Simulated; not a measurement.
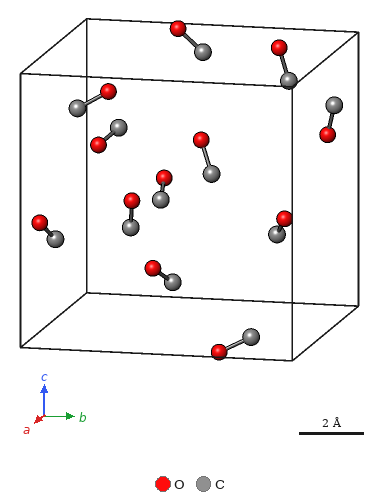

Starting frame of a dynamics run of a periodic cell with 12 CO at 0.802 g/cm³. The picture is a ball-and-stick view of the simulation cell, seen slightly off an axis.

Method: DFT PBE, scalar-relativistic, plane waves, PAW.

Input
```yaml
accuracy: low
crystal:
  lattice:
    - [8.862095, 0.0, 0.0]
    - [0.0, 8.862095, 0.0]
    - [0.0, 0.0, 8.862095]
  atoms:
    - { symbol: O, position: [0.20500721, 0.383226, 0.02062931] }
    - { symbol: C, position: [0.16400699, 0.46472281, -0.06928151] }
    - { symbol: O, position: [0.41360004, 0.14115906, 0.62598974] }
    - { symbol: C, position: [0.30258698, 0.18844854, 0.66910821] }
    - { symbol: O, position: [0.73433206, 0.25585722, 0.890712] }
    - { symbol: C, position: [0.75063963, 0.14587157, 0.82704776] }
    - { symbol: O, position: [0.82958762, 0.68619776, 0.97961331] }
    - { symbol: C, position: [0.81267875, 0.79978858, 1.03656464] }
    - { symbol: O, position: [0.68344113, -0.00917662, 0.3884045] }
    - { symbol: C, position: [0.58712408, 0.02502816, 0.31112249] }
    - { symbol: O, position: [0.46433234, 0.53143605, 0.67355098] }
    - { symbol: C, position: [0.49489771, 0.57691836, 0.5577048] }
    - { symbol: O, position: [0.07324434, 0.18125118, 0.35642021] }
    - { symbol: C, position: [0.01146734, 0.16187825, 0.2457951] }
    - { symbol: O, position: [0.67646164, 0.40537592, 0.24119192] }
    - { symbol: C, position: [0.57958542, 0.45458643, 0.17332804] }
    - { symbol: O, position: [0.41205031, 0.80549558, 0.01259948] }
    - { symbol: C, position: [0.39372022, 0.83671891, -0.11027501] }
    - { symbol: O, position: [0.86072545, 0.49164263, 0.61183898] }
    - { symbol: C, position: [0.97501325, 0.50688917, 0.55594316] }
    - { symbol: O, position: [0.99930733, 0.8833419, 0.61665072] }
    - { symbol: C, position: [1.03894656, 0.91758199, 0.73360539] }
    - { symbol: O, position: [0.24021274, 0.78367152, 0.35306733] }
    - { symbol: C, position: [0.15087326, 0.73401313, 0.27584788] }
basis:
  ecutwfc: 420.0
kpoints:
  mp_grid: { grid: [1, 1, 1] }
hamiltonian:
  xc: pbe
scf:
  occupations: { method: fermi_dirac, width: 0.05 }
  lower_state_search: "off"
md:
  timestep: 1.5
  n_steps: 290
  ensemble: nvt_langevin
  temperature: 500.0
  initial_velocities: maxwell_boltzmann
  seed: 775788
  friction: 0.02
```

Launched with:
```bash
dft run input.yaml --threads 1 --pin off --max-ram 3072MiB --backend cpu --events-out ev --progress --plain --runs-dir out
```

Q: Predict how the run goes.

A: Over the second half the temperature averages 518 K (spread ±85 K). The potential energy still changes at the end, so equilibrium isn't shown. The potential energy in the second half lies on average 39.2 meV per atom above the first frame. Root-mean-square distances from the starting positions over the second half, with the common drift of all atoms taken out: C 1.12 Å, O 1.09 Å. The molecules turn and drift from their places.

Along the run (each row but the first and the last is the mean over the interval that it begins):

```json
{"time (fs)": "0.0", "potential energy (meV/atom)": "0.0", "T (K)": "479"}
{"time (fs)": "54.0", "potential energy (meV/atom)": "29.4", "T (K)": "559"}
{"time (fs)": "108.0", "potential energy (meV/atom)": "32.0", "T (K)": "529"}
{"time (fs)": "162.0", "potential energy (meV/atom)": "32.2", "T (K)": "500"}
{"time (fs)": "216.0", "potential energy (meV/atom)": "46.8", "T (K)": "509"}
{"time (fs)": "270.0", "potential energy (meV/atom)": "46.2", "T (K)": "531"}
{"time (fs)": "324.0", "potential energy (meV/atom)": "38.6", "T (K)": "595"}
{"time (fs)": "378.0", "potential energy (meV/atom)": "26.4", "T (K)": "436"}
{"time (fs)": "432.0", "potential energy (meV/atom)": "27.4", "T (K)": "521"}
```

The paths of the atoms:

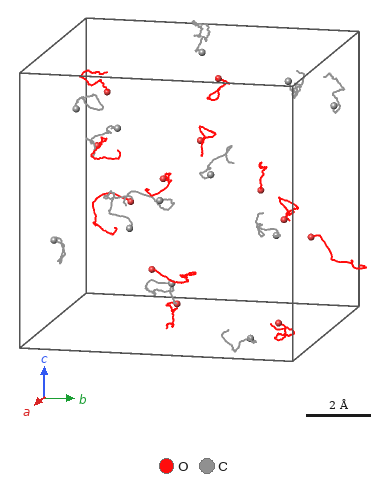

Limits of the set-up: the program's low-accuracy preset was used.

Timing: the PBE dynamics run behind this (24 atoms in its input) needed 21 min of wall time on one thread of Arm Neoverse V1, with a peak memory of 0.55 GiB. The host was shared, and the program was a development build.
